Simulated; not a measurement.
**Single-point calculation of Ga₂AsN (part 1 of 2)**

- system: Ga₂AsN (R3m, 4 atoms in the cell)
- method: DFT, r2SCAN, plane waves, PAW, no spin polarisation

The structure was built on a prototype by a generator; it need not be a known phase. The geometry comes from this level: r2SCAN. It belongs to a series of runs on one base structure; here: drawn settings.

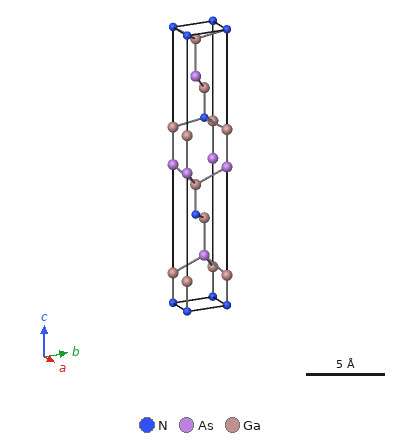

**Figure 1.** The structure (ball-and-stick view of the cell 3 times as large as that of the calculation, set on its symmetry axes, seen slightly off an axis). An atom can appear more than once, as a periodic image. Near neighbours in the periodic cell (some may lie outside the picture): N has 4 Ga at 1.95 to 2.14 Å; As has 4 Ga at 2.33 to 2.44 Å; Ga has 1 As at 2.44 Å and 3 N at 2.14 Å; Ga has 3 As at 2.33 Å and 1 N at 1.95 Å.

The input
```yaml
crystal:
  lattice:
    - [1.7964273742, 1.0371678281, 5.983281642]
    - [-1.7964273742, 1.0371678281, 5.983281642]
    - [0.0, -2.0743356561, 5.983281642]
  atoms:
    - { symbol: "N", position: [0.0008591723, 0.0008591723, 0.0008591723] }
    - { symbol: As, position: [0.5019512133, 0.5019512133, 0.5019512133] }
    - { symbol: Ga, position: [0.6378321106, 0.6378321106, 0.6378321106] }
    - { symbol: Ga, position: [0.1093575037, 0.1093575037, 0.1093575037] }
kpoints:
  mp_grid: { grid: [4, 4, 4] }
hamiltonian:
  xc: r2scan
scf:
  occupations: { method: fermi_dirac, width: 0.02 }
output:
  optics:
    e_range: [2, 10]
    de: 0.05
    sigma: 0.15
    scissors: 0
    scheme: fermi_dirac
    drude_damping: 0.1
    bands: { spectra_wanted_up_to: 10 }
  write_density: true
  write_potential: true
  elf: true
  volumetric_format: npy
```

Machine: 4 threads of Arm Neoverse V2, 24 GiB of memory available, shared host.

Launched with:
```bash
dft run input.yaml --threads 4 --pin off --max-ram 3686MiB --backend cpu --events-out ev --progress --plain --runs-dir out
```

Log
```
basis.fft_grid_basis auto: the FFT boxes are laid along the combinations [[1, -1, 0], [0, 1, 0], [0, -1, 1]] of the cell's own vectors, 3.593, 6.333 and 3.593 Å long. The dense box has 27×48×27 points. Along the cell's own vectors, as sized, it would have 48×48×48, 3.16 times as many. Of the 6 symmetry operations that the crystal satisfies within crystal.symmetry.tolerance (time reversal apart; of a slab, those that keep its plane) the dense box along the cell's own vectors carries 6, and the one as laid loses 4 of those. basis.fft_grid_basis: typed keeps the cell's own vectors: state it where this run's energies or levels are differenced outside the engine with another run's, or held beside a run that keeps those vectors. Those combinations have planes normal to reciprocal vector 3, as the cell's own vectors have. Each planar average written beside output.write_density, output.write_potential has a row for each plane of the box: 27. The volumetric files lie along those combinations, not along the cell's own vectors: a cube or XSF file states them, and fields.json those of NumPy files.
Engine: dft, aarch64-unknown-linux-gnu
Pseudopotentials: kind: paw
Pseudopotential: N, paw, valence charge 5, recommended cutoff 500 eV (meta_gga), N.paw
Pseudopotential: As, paw, valence charge 15, recommended cutoff 500 eV (meta_gga), As.paw
Pseudopotential: Ga, paw, valence charge 13, recommended cutoff 500 eV (meta_gga), Ga.paw
Functional definition: r2SCAN
  parameter k0 = 0.174
  parameter k1 = 0.065
  parameter a1 = 4.9479
  exchange = r2scan_x(k0 = k0, k1 = k1, a1 = a1)
  correlation = r2scan_c
Crystal: 4 atoms, lattice volume = 66.888 Å³
Basis set: ecut = 500 eV, 1725 PW (Γ), FFT grids on a1−a2, a2, −a2+a3, exchange–correlation on 108×192×108 points (64 copies of the dense FFT grid, shifted against one another)
Bands: 28, of which v1, the nominal top of the filled ones, is band 23 counted from 1 (22 counted from 0)
Symmetry: 6 space group operations
Space group: R3m (ITA 160), of the structure as read, at distance tolerance 4.1e-5 Å
k-points: 13 of 64 (time reversal used)
Non-local potential: N, projectors of the file, l = 0: 2, l = 1: 2, l = 2: 1
Non-local potential: As, projectors of the file, l = 0: 2, l = 1: 2, l = 2: 3, l = 3: 1
Non-local potential: Ga, projectors of the file, l = 0: 2, l = 1: 2, l = 2: 3, l = 3: 1
PAW form: soft (Blöchl's): semilocal exchange-correlation on the pseudo side does not see the compensation charge
PAW frozen core: N, regenerated for the run's functional (the file was generated under x = pbe(κ = 0.804, μ = 0.2195149727645171), c = pbe(β = 0.06672455060314922))
PAW frozen core: As, regenerated for the run's functional (the file was generated under x = pbe(κ = 0.804, μ = 0.2195149727645171), c = pbe(β = 0.06672455060314922))
PAW frozen core: Ga, regenerated for the run's functional (the file was generated under x = pbe(κ = 0.804, μ = 0.2195149727645171), c = pbe(β = 0.06672455060314922))
PAW one-centre angular grid: N, 302 points (default); XC on 160 Gauss nodes
PAW one-centre angular grid: As, 590 points (default); XC on 160 Gauss nodes
PAW one-centre angular grid: Ga, 590 points (default); XC on 160 Gauss nodes
Initial density: superposition of atomic densities (neutral atoms: chi_scale 0, normalization atom), corrected by the library's trained network
Initial wavefunctions: pseudopotential atomic-orbital guess
Functional: x = r2scan, c = r2scan; τ floored in thin density (d = 2e-4 eV/Å³)
SCF iter   1: F=—  HF=-12830.410914 eV  |F-HF|=—  |Δ(HF+E_count)|=         —  Δρ=1.03e-2  dr2=3.91e-2  dr2_τ=4.84e-2  ethr=1.77e-3  ⟨swp⟩=6.0  Hψ=1584  notcnv=0
preconditioner: auto → LDOS  [insulator: Δε(μ)=0.094 eV  Ē_g=16.046 eV  σ=0.020 eV  W_gap=0.71  n_scr=22 (ndim 8)  ℏωp=27.2 eV  f_vac=0.030  D(μ)=1.29/eV (n_scr^D=2)  ε∞_Penn≈3.9  β→1.0]
SCF iter   2: F=—  HF=-12830.478242 eV  |F-HF|=—  |Δ(HF+E_count)|=   6.73e-2  Δρ=8.33e-3  dr2=3.72e-2  dr2_τ=1.65e-3  ethr=8.50e-5  ⟨swp⟩=3.0  Hψ=878  notcnv=0  defer=8
SCF iter   3: F=—  HF=-12830.446570 eV  |F-HF|=—  |Δ(HF+E_count)|=   3.17e-2  Δρ=2.26e-3  dr2=3.49e-3  dr2_τ=2.13e-4  ethr=8.09e-5  ⟨swp⟩=3.0  Hψ=752  notcnv=0  defer=8
SCF iter   4: F=—  HF=-12830.445688 eV  |F-HF|=—  |Δ(HF+E_count)|=   8.82e-4  Δρ=9.42e-4  dr2=6.52e-4  dr2_τ=7.54e-5  ethr=7.59e-6  ⟨swp⟩=2.0  Hψ=643  notcnv=0  defer=8
SCF iter   5: F=—  HF=-12830.445428 eV  |F-HF|=—  |Δ(HF+E_count)|=   2.60e-4  Δρ=2.24e-4  dr2=3.07e-5  dr2_τ=2.28e-6  ethr=1.42e-6  ⟨swp⟩=2.0  Hψ=671  notcnv=0  defer=8
SCF iter   6: F=—  HF=-12830.445431 eV  |F-HF|=—  |Δ(HF+E_count)|=   2.46e-6  Δρ=1.03e-4  dr2=4.96e-6  dr2_τ=5.59e-7  ethr=6.68e-8  ⟨swp⟩=2.0  Hψ=655  notcnv=0  defer=8
SCF iter   7: F=—  HF=-12830.445427 eV  |F-HF|=—  |Δ(HF+E_count)|=   3.49e-6  Δρ=2.70e-5  dr2=3.84e-7  dr2_τ=7.04e-9  ethr=1.08e-8  ⟨swp⟩=2.0  Hψ=655  notcnv=0  defer=8
SCF iter   8: F=—  HF=-12830.445428 eV  |F-HF|=—  |Δ(HF+E_count)|=   5.81e-7  Δρ=7.58e-6  dr2=2.03e-8  dr2_τ=5.73e-10  ethr=8.35e-10  ⟨swp⟩=2.0  Hψ=525  notcnv=0  defer=8
SCF iter   9: F=—  HF=-12830.445428 eV  |F-HF|=—  |Δ(HF+E_count)|=   2.46e-9  Δρ=2.74e-6  dr2=2.92e-9  dr2_τ=7.37e-11  ethr=4.42e-11  ⟨swp⟩=2.0  Hψ=609  notcnv=0  defer=8
SCF iter  10: F=—  HF=-12830.445428 eV  |F-HF|=—  |Δ(HF+E_count)|=  5.91e-10  Δρ=6.30e-7  dr2=1.39e-10  dr2_τ=7.44e-12  ethr=6.35e-12  ⟨swp⟩=2.0  Hψ=590  notcnv=0  defer=8
SCF iter  11: F=—  HF=-12830.445428 eV  |F-HF|=—  |Δ(HF+E_count)|=  1.82e-10  Δρ=1.50e-7  dr2=2.79e-11  dr2_τ=8.22e-13  ethr=1.00e-12  ⟨swp⟩=2.0  Hψ=445  notcnv=0  defer=8
SCF iter  12: F=-12830.445428 eV  HF=-12830.445428 eV  |F-HF|=7.28e-12  |Δ(HF+E_count)|=  1.82e-12  Δρ=4.85e-8  dr2=9.77e-13  dr2_τ=4.15e-14  ethr=1.00e-12  ⟨swp⟩=5.7  Hψ=933  notcnv=0
SCF 1 converged in 12 iterations: F = -12830.445428 eV  dr2 = 9.77e-13
  greatest PAW one-centre occupation: 0.999 electrons in one spin orbital (limit 2), on the As atom at site 1 (counted from 0), in its partial waves of l = 2
```

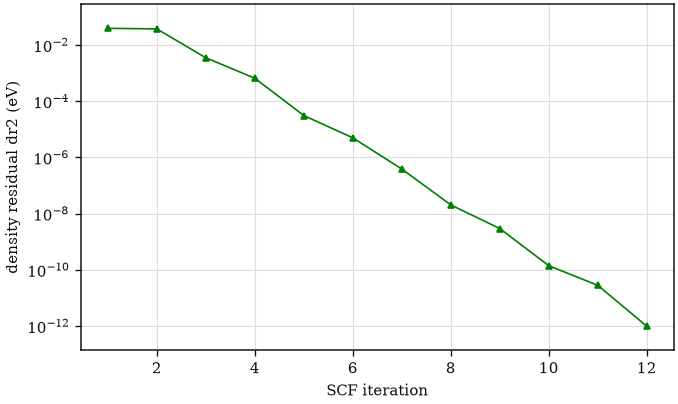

**Figure 2.** Convergence of the self-consistent field: density residual dr2 against the SCF iteration. The residual falls at every step.

```
NSCF: frozen V_eff on 13 k-points
Optics k sum: 0 of 13 k-points
Optics k sum: 1 of 13 k-points
Optics k sum: 2 of 13 k-points
Optics k sum: 3 of 13 k-points
Optics k sum: 4 of 13 k-points
Optics k sum: 5 of 13 k-points
Optics k sum: 6 of 13 k-points
Optics k sum: 7 of 13 k-points
Optics k sum: 8 of 13 k-points
Optics k sum: 9 of 13 k-points
Optics k sum: 10 of 13 k-points
Optics k sum: 11 of 13 k-points
Optics k sum: 12 of 13 k-points
Optics k sum: 13 of 13 k-points
Optics k sum: 0 of 13 k-points
Optics k sum: 1 of 13 k-points
Optics k sum: 2 of 13 k-points
Optics k sum: 3 of 13 k-points
Optics k sum: 4 of 13 k-points
Optics k sum: 5 of 13 k-points
Optics k sum: 6 of 13 k-points
Optics k sum: 7 of 13 k-points
Optics k sum: 8 of 13 k-points
Optics k sum: 9 of 13 k-points
Optics k sum: 10 of 13 k-points
Optics k sum: 11 of 13 k-points
Optics k sum: 12 of 13 k-points
Optics k sum: 13 of 13 k-points
Optics k sum: 0 of 13 k-points
Optics k sum: 1 of 13 k-points
Optics k sum: 2 of 13 k-points
Optics k sum: 3 of 13 k-points
Optics k sum: 4 of 13 k-points
Optics k sum: 5 of 13 k-points
Optics k sum: 6 of 13 k-points
Optics k sum: 7 of 13 k-points
Optics k sum: 8 of 13 k-points
Optics k sum: 9 of 13 k-points
Optics k sum: 10 of 13 k-points
Optics k sum: 11 of 13 k-points
Optics k sum: 12 of 13 k-points
Optics k sum: 13 of 13 k-points
Optics k sum: 0 of 13 k-points
Optics k sum: 1 of 13 k-points
Optics k sum: 2 of 13 k-points
Optics k sum: 3 of 13 k-points
Optics k sum: 4 of 13 k-points
Optics k sum: 5 of 13 k-points
Optics k sum: 6 of 13 k-points
Optics k sum: 7 of 13 k-points
Optics k sum: 8 of 13 k-points
Optics k sum: 9 of 13 k-points
Optics k sum: 10 of 13 k-points
Optics k sum: 11 of 13 k-points
Optics k sum: 12 of 13 k-points
Optics k sum: 13 of 13 k-points
output.optics: what the bands over the 43 summed would add to eps1, eps2 and the energy-loss function is held between a lower and an upper bound (6 Lanczos steps). eps1, eps2 and their loss function (loss_summed_bands) are given on every row as the summed bands alone make them. Along an axis, on a row where the two bounds hold the loss function to about 1 % of the greater of itself and 0.5 % of |1/eps|, its cell (loss_completed) is given, with the completed eps1 and eps2 that it is formed of (a cell that is left empty reads nan in the table and null in the record). The two bounds hold it so along every axis on all 161 rows up to 10.000 eV. The run works to bound the rows up to 10.000 eV and no higher ones: a peak of the loss function over that energy may be left empty with no warning. To have the run work for it, set output.optics.bands.spectra_wanted_up_to to a higher energy. perfect_screening_sum, loss_f_sum_n_eff and, beside carriers, perfect_screening_limit are those of loss_summed_bands: over the bounded function the two sums would run over rows that are not all bounded, and lack what the bands left out lay past the top of the energy grid. Bounded is said of the bands left out alone, which are those that the basis at basis.ecutwfc holds: it says nothing of that cutoff, of the k-point mesh, of what the sum inside its cells errs by (eps2_relative_error), of the factors of all_electron_strengths, nor of how far the SCF is converged. The bands left out are taken at the k-points, and what their mean over the points' cells stands off that by is in neither bound: the run's estimate of it, which the test of a row counts in, is 0.04 % of |eps| at the most among the values given; where the mean stood off by over 0.5 % the points' spread read 0.1 to 3 times that
SCF converged after 12 iterations
Free energy (F): -12830.445428 eV
Harris-Foulkes:  -12830.445428 eV  (|F-HF|=7.28e-12)
Internal energy: -12830.443719 eV  (E = F + TS)
E sigma→0 (E₀):  -12830.444573 eV
Entropy (-TS):   -0.001709 eV (-0.427 meV/atom)
Fermi energy:    9.971652 eV
--- Per-component energies (eV) ---
  E_band       = -339.837109
  E_kinetic    = 462.902562
  E_local      = -5857.584774  (includes V_loc(G=0)·N_el)
  E_nonlocal   = 232.518613
  E_hartree    = 2874.786728
  E_xc         = -257.934797
  E_vxc        = -287.020078  (∫ρ·V_xc dr)
  E_paw        = -5987.735528  (= ΣΔE_a)
  E_vpaw       = -655.627903  (= ΣTr[D̂ρ^β])
  E_aug_tail   = -0.000077  (compensation charges beyond the density's cutoff)
  E_vtau       = 15.401092  (kinetic-family band-sum trace: ∫τ·v_τ [+ j·A + Jᵃ·Aᵃ] dr)
  E_ewald      = -4294.603333
  E_core_change = -2.793112  (= ΣΔE_core)
  E_smearing   = -0.001709  (= −TS)
  E_closure    = -0.000000  (closes the sum)
  Σ components = -12830.445428   (vs F -12830.445428, Δ=0.00e0)
--- Band table (eV; the first three rows and the last of 13) ---
```

The run behind this (4 atoms in its input) took 51 s on 4 threads of Arm Neoverse V2. The machine was shared with other jobs. The program was a development build.
